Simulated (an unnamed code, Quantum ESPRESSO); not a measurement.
# Tuning the work function of Fe(100), part 8 of 9

Aim: how a monolayer of each of several elements shifts the work function of Fe(100).

Quantum ESPRESSO 7.5; plane-wave DFT, PBE, GBRV ultrasoft pseudopotentials; geometry by the unnamed code with PAW datasets.

So far. Step 10 (Projected density of states, S overlayer): The atomic orbitals miss 0.6 % of the occupied states; for empty states the projections can miss much more. Step 11 (Geometry from the unnamed code, Cl overlayer): The relaxation lowers the energy by 50 meV an atom. Held were the atoms numbered 1, 2 and 3; the forces quoted are those on the free ones.

## 12. Ground state, Cl overlayer

Level of this step: plane-wave DFT, PBE, GBRV ultrasoft pseudopotentials (Quantum ESPRESSO 7.5).

Cl.esm.in reads:

```
&control
  prefix = 'Cl.esm'
  outdir = './out'
  pseudo_dir = './pseudo'
  calculation = 'scf'
  tprnfor = .true.
/
&system
  ibrav = 0
  nat = 6
  ntyp = 2
  ecutwfc = 40
  ecutrho = 200
  occupations = 'smearing'
  smearing = 'mv'
  degauss = 0.02
  assume_isolated = 'esm'
  esm_bc = 'bc1'
  nspin = 2
  starting_magnetization(1) = 0.42
/
&electrons
  conv_thr = 1e-07
  mixing_beta = 0.4
  electron_maxstep = 120
  mixing_mode = 'local-TF'
/
ATOMIC_SPECIES
  Fe  55.8450  fe_pbe_v1.5.uspp.F.UPF
  Cl  35.4500  cl_pbe_v1.4.uspp.F.UPF
CELL_PARAMETERS angstrom
  2.87000000000000 0.00000000000000 0.00000000000000
  0.00000000000000 2.87000000000000 0.00000000000000
  0.00000000000000 0.00000000000000 24.74000000000000
ATOMIC_POSITIONS crystal
  Fe  0.000000000000 0.000000000000 -0.147304608140
  Fe  0.500000000000 0.500000000000 -0.089301374540
  Fe  0.000000000000 0.000000000000 -0.031298140840
  Fe  0.500000000000 0.500000000000 0.025052957272
  Fe  -0.000000000000 0.000000000000 0.088035335305
  Cl  0.500000000000 0.500000000000 0.147304608140
K_POINTS automatic
  8 8 1 0 0 0
```

Launch:

```
$ OMP_NUM_THREADS=1 mpirun -n 4 pw.x -nk 4 -in Cl.esm.in > Cl.esm.out
```

The log of the run:

```text
[banner, memory and clock lines left out]
Program PWSCF v.7.5 starts

          URL

     Message from routine setup:
     using ibrav=0 with symmetry is DISCOURAGED, use correct ibrav instead

     G-vector sticks info

     bravais-lattice index     =            0
     lattice parameter (alat)  =       5.4235  a.u.
     unit-cell volume          =    1375.1817 (a.u.)^3
     number of atoms/cell      =            6
     number of atomic types    =            2
     number of electrons       =        87.00
     number of Kohn-Sham states=           53
     kinetic-energy cutoff     =      40.0000  Ry
     charge density cutoff     =     200.0000  Ry
     scf convergence threshold =      1.0E-07
     mixing beta               =       0.4000
     number of iterations used =            8  local-TF  mixing
     Exchange-correlation=  SLA  PW   PBX  PBC
                           (   1   4   3   4   0   0   0)

     Effective Screening Medium Method
     Boundary Conditions: Vacuum-Slab-Vacuum
     total charge in unit cell        =   0.0000
     grid points for fit at edges     =        4

     celldm(1)=   5.423514  celldm(2)=   0.000000  celldm(3)=   0.000000
     celldm(4)=   0.000000  celldm(5)=   0.000000  celldm(6)=   0.000000

     crystal axes: (cart. coord. in units of alat)
               a(1) = (   1.000000   0.000000   0.000000 )
               a(2) = (   0.000000   1.000000   0.000000 )
               a(3) = (   0.000000   0.000000   8.620209 )

     reciprocal axes: (cart. coord. in units 2 pi/alat)
               b(1) = (  1.000000  0.000000  0.000000 )
               b(2) = (  0.000000  1.000000  0.000000 )
               b(3) = (  0.000000  0.000000  0.116006 )

     PseudoPot. # 1 for Fe read from file:
     ./pseudo/fe_pbe_v1.5.uspp.F.UPF
     Pseudo is Ultrasoft + core correction, Zval = 16.0
     Generated by new atomic code, or converted to UPF format
     Using radial grid of  861 points,  6 beta functions with:
                l(1) =   0
                l(2) =   0
                l(3) =   1
                l(4) =   1
                l(5) =   2
                l(6) =   2
     Q(r) pseudized with  8 coefficients,  rinner =    1.000   1.000   1.000
                                                       1.000   1.000

     PseudoPot. # 2 for Cl read from file:
     ./pseudo/cl_pbe_v1.4.uspp.F.UPF
     Pseudo is Ultrasoft + core correction, Zval =  7.0
     Generated by new atomic code, or converted to UPF format
     Using radial grid of  909 points,  6 beta functions with:
                l(1) =   0
                l(2) =   0
                l(3) =   1
                l(4) =   1
                l(5) =   2
                l(6) =   2
     Q(r) pseudized with  8 coefficients,  rinner =    1.300   1.300   1.300
                                                       1.300   1.300

     atomic species   valence    mass     pseudopotential
     Fe               16.00    55.84500     Fe( 1.00)
     Cl                7.00    35.45000     Cl( 1.00)

     Starting magnetic structure
     atomic species   magnetization
     Fe              0.420
     Cl              0.000

      8 Sym. Ops. (no inversion) found

   Cartesian axes

     site n.     atom                  positions (alat units)
         1        Fe     tau(   1) = (   0.0000000   0.0000000  -1.2697965  )
         2        Fe     tau(   2) = (   0.5000000   0.5000000  -0.7697965  )
         3        Fe     tau(   3) = (   0.0000000   0.0000000  -0.2697965  )
         4        Fe     tau(   4) = (   0.5000000   0.5000000   0.2159617  )
         5        Fe     tau(   5) = (   0.0000000   0.0000000   0.7588830  )
         6        Cl     tau(   6) = (   0.5000000   0.5000000   1.2697965  )

     number of k points=    15  Marzari-Vanderbilt smearing, width (Ry)=  0.0200
                       cart. coord. in units 2pi/alat
        k(    1) = (   0.0000000   0.0000000   0.0000000), wk =   0.0156250
        k(    2) = (   0.0000000   0.1250000   0.0000000), wk =   0.0625000
        k(    3) = (   0.0000000   0.2500000   0.0000000), wk =   0.0625000
        k(    4) = (   0.0000000   0.3750000   0.0000000), wk =   0.0625000
        k(    5) = (   0.0000000  -0.5000000   0.0000000), wk =   0.0312500
        k(    6) = (   0.1250000   0.1250000   0.0000000), wk =   0.0625000
        k(    7) = (   0.1250000   0.2500000   0.0000000), wk =   0.1250000
        k(    8) = (   0.1250000   0.3750000   0.0000000), wk =   0.1250000
        k(    9) = (   0.1250000  -0.5000000   0.0000000), wk =   0.0625000
        k(   10) = (   0.2500000   0.2500000   0.0000000), wk =   0.0625000
        k(   11) = (   0.2500000   0.3750000   0.0000000), wk =   0.1250000
        k(   12) = (   0.2500000  -0.5000000   0.0000000), wk =   0.0625000
        k(   13) = (   0.3750000   0.3750000   0.0000000), wk =   0.0625000
        k(   14) = (   0.3750000  -0.5000000   0.0000000), wk =   0.0625000
        k(   15) = (  -0.5000000  -0.5000000   0.0000000), wk =   0.0156250

     Dense  grid:    65675 G-vectors     FFT dimensions: (  25,  25, 216)

     Smooth grid:    46969 G-vectors     FFT dimensions: (  24,  24, 192)

     Check: negative core charge=   -0.000028
     Generating pointlists ...
     new r_m :   0.3539 (alat units)  1.9193 (a.u.) for type    1
     new r_m :   0.3599 (alat units)  1.9517 (a.u.) for type    2

     Initial potential from superposition of free atoms

     starting charge      82.0000, renormalised to      87.0000

     negative rho (up, down):  8.027E-03 7.929E-03
     Starting wfcs are   69 randomized atomic wfcs

     Self-consistent Calculation

     iteration #  1     ecut=    40.00 Ry     beta= 0.40
     Davidson diagonalization with overlap
     c_bands:  2 eigenvalues not converged
     c_bands:  3 eigenvalues not converged
     c_bands:  5 eigenvalues not converged
     c_bands:  3 eigenvalues not converged
     ethr =  1.00E-02,  avg # of iterations = 21.3

     negative rho (up, down):  1.358E-01 1.055E-01

     total energy              =   -1238.79962608 Ry
     estimated scf accuracy    <    1012.08571296 Ry

     total magnetization       =     3.20 Bohr mag/cell
     absolute magnetization    =     5.56 Bohr mag/cell

     iteration #  2     ecut=    40.00 Ry     beta= 0.40
     Davidson diagonalization with overlap
     c_bands:  5 eigenvalues not converged
     c_bands:  3 eigenvalues not converged
     c_bands:  5 eigenvalues not converged
     c_bands:  5 eigenvalues not converged
     ethr =  1.00E-02,  avg # of iterations = 23.0

[...]
-89.7745 -89.6437 -89.4465 -89.4311 -89.4203 -55.9974 -55.9130 -55.9102
   -55.8675 -55.8385 -55.7268 -55.7162 -55.6953 -55.5821 -55.5558 -55.5382
   -55.5252 -55.5176 -55.4236 -55.4207 -20.6215 -11.9981  -9.4616  -8.1764
    -8.1456  -7.8370  -7.2275  -6.8891  -6.5215  -5.5416  -5.4253  -5.2871
    -5.1223  -4.9709  -4.8591  -4.6347  -4.4944  -4.3660  -3.8703  -3.7111
    -3.6669  -3.5477  -3.0466  -3.0156  -2.8920  -2.8006  -2.5261  -2.4321
    -2.2899  -1.8857  -1.8648  -1.8251  -1.8141

          k = 0.1250 0.1250 0.0000 (  5909 PWs)   bands (ev):

   -89.7792 -89.6507 -89.4763 -89.4369 -89.3905 -55.9330 -55.9327 -55.9041
   -55.8447 -55.7720 -55.7669 -55.6580 -55.6535 -55.6493 -55.5555 -55.5382
   -55.5363 -55.4447 -55.4276 -55.4250 -21.5510 -11.6930 -10.7825  -9.2621
    -7.9057  -7.8806  -7.2975  -6.8006  -6.7601  -6.1898  -5.5039  -5.3527
    -4.8923  -4.8920  -4.8568  -4.4398  -4.2612  -4.2287  -4.1008  -4.0003
    -3.5955  -3.4423  -3.4036  -3.1045  -2.9957  -2.8710  -2.8637  -2.6972
    -2.3933  -2.3008  -2.1925  -2.1692  -1.0954

          k = 0.1250 0.2500 0.0000 (  5907 PWs)   bands (ev):

   -89.7769 -89.6475 -89.4662 -89.4358 -89.3983 -55.9594 -55.9291 -55.9038
   -55.8502 -55.7983 -55.7602 -55.6828 -55.6714 -55.6313 -55.5618 -55.5448
   -55.5301 -55.4566 -55.4310 -55.4238 -21.1612 -10.9532 -10.1355  -9.6425
    -8.6449  -7.6183  -7.1037  -6.6360  -6.4504  -6.1138  -5.6008  -5.3950
    -5.2929  -5.1159  -5.0829  -4.6380  -4.4284  -4.2471  -4.1208  -3.8379
    -3.6098  -3.3325  -3.1486  -3.1144  -3.0283  -2.8982  -2.6819  -2.5810
    -2.4543  -2.3500  -2.1911  -1.7384  -0.4236

          k = 0.1250 0.3750 0.0000 (  5881 PWs)   bands (ev):

   -89.7747 -89.6443 -89.4530 -89.4339 -89.4101 -55.9850 -55.9263 -55.9042
   -55.8589 -55.8237 -55.7499 -55.7104 -55.6836 -55.6163 -55.5646 -55.5488
   -55.5204 -55.4785 -55.4298 -55.4267 -20.7044 -11.2786  -9.8431  -9.1379
    -7.9818  -7.3905  -7.1451  -6.8572  -6.5267  -5.8440  -5.5842  -5.5173
    -5.2725  -5.1764  -4.9845  -4.9446  -4.4442  -4.2766  -4.1540  -3.8437
    -3.4754  -3.2329  -3.0360  -3.0070  -2.9487  -2.9017  -2.6112  -2.5132
    -2.3560  -2.2620  -1.9115  -1.2038  -0.3911

          k = 0.1250-0.5000 0.0000 (  5844 PWs)   bands (ev):

   -89.7737 -89.6430 -89.4457 -89.4304 -89.4196 -55.9955 -55.9257 -55.9044
   -55.8628 -55.8342 -55.7426 -55.7256 -55.6875 -55.6128 -55.5608 -55.5462
   -55.5126 -55.4978 -55.4306 -55.4266 -20.4874 -11.8412  -9.3961  -7.9844
    -7.9506  -7.6509  -7.2070  -7.0463  -6.7741  -5.6831  -5.5772  -5.5140
    -5.3696  -5.1067  -4.9864  -4.7219  -4.6221  -4.0612  -4.0450  -3.9573
    -3.5433  -3.1455  -3.0441  -2.9606  -2.9269  -2.7476  -2.5908  -2.4334
    -2.3918  -1.7996  -1.7578  -1.2496  -1.1633

          k = 0.2500 0.2500 0.0000 (  5898 PWs)   bands (ev):

   -89.7749 -89.6449 -89.4583 -89.4343 -89.4037 -55.9564 -55.9555 -55.8989
   -55.8464 -55.8009 -55.7828 -55.6840 -55.6763 -55.6611 -55.5659 -55.5536
   -55.5223 -55.4538 -55.4372 -55.4315 -20.7835 -10.3152  -9.4974  -9.3594
    -9.3345  -8.0619  -6.7390  -6.3044  -6.2412  -6.0635  -5.8134  -5.7285
    -5.5897  -5.3871  -5.3374  -5.0336  -4.4064  -4.1546  -4.1243  -3.7942
    -3.7397  -3.3327  -2.9610  -2.8771  -2.8349  -2.7230  -2.6248  -2.5994
    -2.5107  -2.1214  -2.0718  -1.0370   0.4346

          k = 0.2500 0.3750 0.0000 (  5865 PWs)   bands (ev):

   -89.7728 -89.6424 -89.4487 -89.4317 -89.4117 -55.9815 -55.9535 -55.8952
   -55.8486 -55.8210 -55.7810 -55.7184 -55.6839 -55.6496 -55.5673 -55.5584
   -55.5160 -55.4590 -55.4523 -55.4326 -20.3421 -10.8709  -9.5374  -9.0252
    -8.5644  -7.3926  -6.7329  -6.6271  -6.2745  -5.8816  -5.8616  -5.7740
    -5.5377  -5.4641  -5.4461  -5.3150  -4.3725  -4.1574  -3.9573  -3.8658
    -3.3250  -3.1830  -3.0568  -2.7347  -2.7246  -2.6294  -2.5476  -2.4955
    -2.3451  -2.1400  -1.3975  -0.1980   0.1213

          k = 0.2500-0.5000 0.0000 (  5826 PWs)   bands (ev):

   -89.7720 -89.6413 -89.4440 -89.4286 -89.4178 -55.9919 -55.9529 -55.8939
   -55.8515 -55.8297 -55.7758 -55.7385 -55.6863 -55.6367 -55.5739 -55.5555
   -55.5135 -55.4650 -55.4587 -55.4325 -20.1333 -11.4372  -9.2522  -8.8806
    -7.6171  -7.4815  -6.9495  -6.6673  -6.5687  -5.8817  -5.8310  -5.6966
    -5.4710  -5.4599  -5.4298  -5.2736  -4.3370  -4.1115  -4.0867  -3.5747
    -3.1307  -3.1108  -2.9570  -2.7670  -2.6971  -2.6608  -2.4604  -2.4558
    -2.2742  -1.6152  -1.4573  -0.4239  -0.2788

          k = 0.3750 0.3750 0.0000 (  5844 PWs)   bands (ev):

   -89.7710 -89.6404 -89.4442 -89.4287 -89.4143 -55.9802 -55.9790 -55.8869
   -55.8420 -55.8308 -55.8001 -55.7202 -55.7136 -55.6318 -55.5686 -55.5670
   -55.5218 -55.4842 -55.4475 -55.4352 -19.9207 -10.4566 -10.4148  -9.2396
    -7.8984  -6.9900  -6.7699  -6.2618  -6.2233  -6.0375  -5.9016  -5.7767
    -5.7532  -5.6148  -5.4740  -5.4502  -4.2036  -3.6636  -3.6332  -3.6041
    -3.3652  -3.1046  -2.8499  -2.5788  -2.5669  -2.4884  -2.4869  -2.4265
    -2.1920  -2.1561  -0.6545  -0.3131   0.6317

          k = 0.3750-0.5000 0.0000 (  5842 PWs)   bands (ev):

   -89.7702 -89.6396 -89.4422 -89.4268 -89.4160 -55.9902 -55.9794 -55.8835
   -55.8431 -55.8373 -55.8038 -55.7330 -55.7127 -55.6087 -55.5825 -55.5640
   -55.5264 -55.5023 -55.4436 -55.4360 -19.7221 -10.9901 -10.2487  -9.1178
    -7.5048  -7.2532  -6.6011  -6.2697  -6.2572  -6.0167  -5.8608  -5.8283
    -5.7683  -5.7330  -5.3324  -5.2383  -4.0033  -3.8001  -3.5319  -3.0925
    -3.0902  -3.0679  -2.7510  -2.5657  -2.4786  -2.4693  -2.4307  -2.4024
    -2.2835  -1.6138  -1.5053   0.1495   0.3652

          k =-0.5000-0.5000 0.0000 (  5792 PWs)   bands (ev):

   -89.7695 -89.6389 -89.4415 -89.4261 -89.4153 -55.9902 -55.9902 -55.8790
   -55.8434 -55.8434 -55.8113 -55.7256 -55.7256 -55.5778 -55.5748 -55.5748
   -55.5394 -55.5348 -55.4368 -55.4368 -19.5289 -10.7895 -10.7895  -9.0699
    -7.5225  -7.2384  -6.6599  -6.1020  -6.1020  -6.0581  -5.8973  -5.8973
    -5.8241  -5.8241  -5.0121  -5.0121  -3.8961  -3.6375  -3.1037  -2.9676
    -2.7818  -2.7818  -2.6269  -2.5919  -2.4873  -2.3897  -2.3708  -2.3567
    -2.3437  -1.8330  -1.8330  -0.2825   0.6795

     the Fermi energy is    -4.3979 ev

!    total energy              =   -1284.93386901 Ry
     estimated scf accuracy    <       0.00000004 Ry
     smearing contrib. (-TS)   =      -0.00049037 Ry
     internal energy E=F+TS    =   -1284.93337864 Ry

     The total energy is F=E-TS. E is the sum of the following terms:
     one-electron contribution =   15749.86803595 Ry
     hartree contribution      =   -7893.02049113 Ry
     xc contribution           =    -155.67252372 Ry
     ewald contribution        =   -8986.10839974 Ry

     total magnetization       =    14.03 Bohr mag/cell
     absolute magnetization    =    14.64 Bohr mag/cell

     convergence has been achieved in  63 iterations

     negative rho (up, down):  7.846E-03 7.904E-03

     Forces acting on atoms (cartesian axes, Ry/au):

     atom    1 type  1   force =     0.00000000    0.00000000    0.01297860
     atom    2 type  1   force =     0.00000000    0.00000000   -0.01977079
     atom    3 type  1   force =     0.00000000    0.00000000    0.00132272
     atom    4 type  1   force =     0.00000000    0.00000000    0.00228688
     atom    5 type  1   force =     0.00000000    0.00000000    0.00282975
     atom    6 type  2   force =     0.00000000    0.00000000    0.00029917

     Total force =     0.023967     Total SCF correction =     0.000768

     XML data file, charge density, pseudopotentials, collected wavefunctions

Note: The following floating-point exceptions are signalling: IEEE_DIVIDE_BY_ZERO IEEE_UNDERFLOW_FLAG
Note: The following floating-point exceptions are signalling: IEEE_DIVIDE_BY_ZERO IEEE_UNDERFLOW_FLAG
Note: The following floating-point exceptions are signalling: IEEE_DIVIDE_BY_ZERO IEEE_UNDERFLOW_FLAG
Note: The following floating-point exceptions are signalling: IEEE_DIVIDE_BY_ZERO IEEE_UNDERFLOW_FLAG
```

Numbers from this step:

```
free energy                                                    : -17482.4159 eV
Fermi energy                                                   : -4.398 eV
magnetization                                                  : 14.03 μB
absolute magnetization                                         : 14.64 μB
site moments                                                   : 3.001, 2.533, 2.525, 2.687, 3.027, 0.211 μB
vacuum line at the lower end of the cell, over the Fermi level : 3.923 eV
vacuum line at the upper end of the cell, over the Fermi level : 4.873 eV
```

The potential energy, planar mean oscillates, so the rows of the table below give means over windows of 1.49 Å about each position, cut where the curve ends. Its maxima inside the range that stand out by 2 % of the span (Å: eV): -3.0: -5.78, -1.5: -5.49, -0.1: -6.27, 1.4: -4.18, 3.0: -5.69. Its minima: -3.7: -16.9, -2.2: -16.8, -0.8: -16.8, 0.6: -16.8, 2.2: -17.8, 3.7: -17.7.

Electrostatic potential energy of an electron; zero at the Fermi level. Table of potential energy, planar mean by z; means over each step:

```csv
z (Å),"potential energy, planar mean (eV)"
-11.62,3.92
-10.13,3.92
-8.64,3.92
-7.15,3.91
-5.66,3.47
-4.17,-6.95
-2.68,-11.4
-1.19,-11.3
0.30,-11.5
1.79,-10.8
3.28,-11.4
4.77,1.88
6.26,4.85
7.75,4.87
9.24,4.87
10.73,4.87
12.22,4.87
```

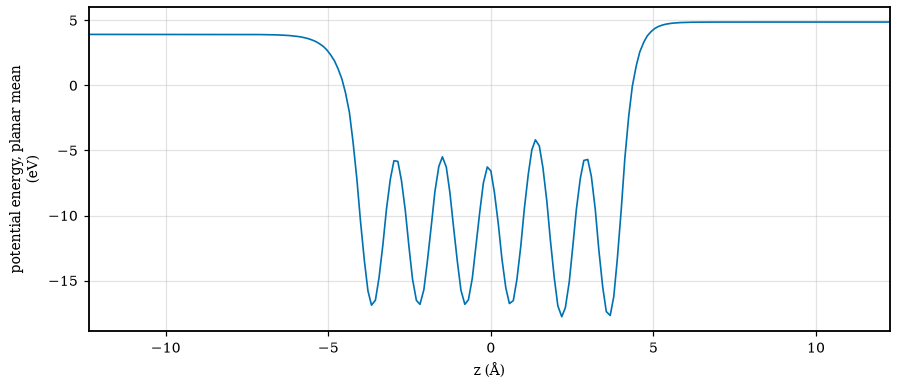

Potential energy, planar mean against z.

The covered face stands at 4.87 eV against 3.86 eV when clean.

Inside the slab this potential holds the local part of the pseudopotentials, which can be repulsive at the nuclei; only its value in the vacuum has a meaning of its own.

(Part 8 of 9 ends here.)

[Logs are printed without paths, hosts, clocks, repeated set-up lines and the standing remarks that a program may print on its own settings, such as how far it seeks lower states.]

[Hosts, paths, dates, database ids (printed as entryN), source tags and the programs' standing remarks are cut or masked in the printed files.]

[Maps of the electrostatic potential energy from the unnamed code leave out the sawtooth potential of an applied field or a dipole correction, so their vacuum need not be flat; planar profiles and work functions include it.]
